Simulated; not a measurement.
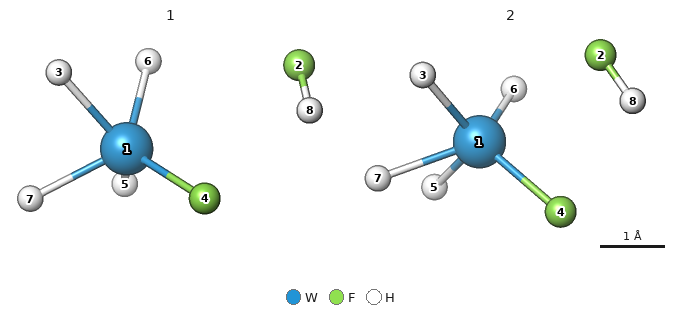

Two geometries of WH5F2 (multiplicity 2), drawn at one scale. One is the start of a relaxation, the other its converged end. Style: ball-and-stick. Shown from a free direction.

Computed with UKS PBE/def2-mTZVP. Settings: collinear spin; force threshold 0.03 eV/Å; at most 50 steps.

> Which geometry has the lower energy?

Structure 2 is the relaxed one. The run was meant to prepare an end point of a later path (reaction) calculation, from a guessed geometry; whether the relaxed structure still is that end point isn't judged here. After 11 accepted moves (13 points after the start) the energy has fallen by 0.103 eV. The largest force component goes from 0.44 to 0.03 eV/Å. The line search rejected the trial steps at points 2, 11 of the run, counted from 0. The forces were under the threshold at step 4 (counted from 0), but the run went on from there. H6 moves most after the best rigid fit: 0.82 Å. By element the largest moves are H 0.82 Å, F 0.74 Å, W 0.26 Å. Near-neighbour distances that change, for instance: W1–F2 3.048 → 2.543 Å, W1–H8 3.124 → 2.837 Å, F2–H8 0.935 → 0.949 Å, W1–F4 1.877 → 1.886 Å. Among the angles between lasting bonds that change: H3–W1–H6 75.5° → 110.7°, H5–W1–H7 77.0° → 62.0°, F4–W1–H6 123.8° → 116.0°. Cost: 20 s on 4 threads of Arm Neoverse V1, with other jobs on the host, peak memory 0.19 GiB.
